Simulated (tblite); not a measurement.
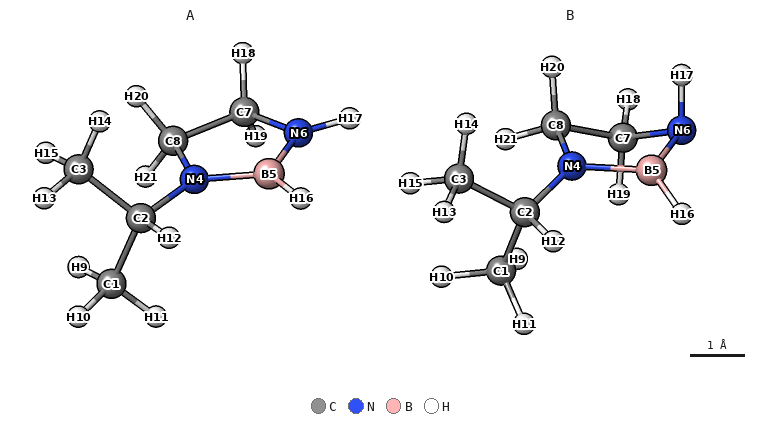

Two geometries of C$_{5}$H$_{13}$BN$_{2}$, drawn at one scale. One is the start of a relaxation, the other its converged end. The picture is a ball-and-stick view, seen from a free direction.

Level of theory: tblite 0.8.0, GFN2-xTB geometry optimisation, gas phase. 

### Which geometry has the lower energy?

Structure A is the relaxed one. The energy falls by 1.850 eV in 155 geometry steps. The largest moves after the best rigid fit, 1.25 Å, are those of H17 and H19. Largest moves by element: H 1.25 Å, C 0.49 Å, N 0.26 Å, B 0.11 Å. Some distances before and after: B5–N6 1.539 → 1.401 Å, N4–B5 1.493 → 1.405 Å, N4–C8 1.381 → 1.453 Å, C2–N4 1.378 → 1.441 Å. Bond angles that change, for instance: B5–N6–H17 105.1° → 130.4°, C7–N6–H17 105.1° → 117.5°, B5–N6–C7 102.2° → 112.1°. Among other motions, torsion angles change about C1–C2 by about 60°, C7–C8 by about 45°, N4–C8 by about 35°.

The GFN2-xTB geometry optimisation behind this (21 atoms in its input) took 1.7 s (wall time) on one thread of Arm Neoverse N1, with a peak memory of 0.18 GiB. The host was shared with other jobs.
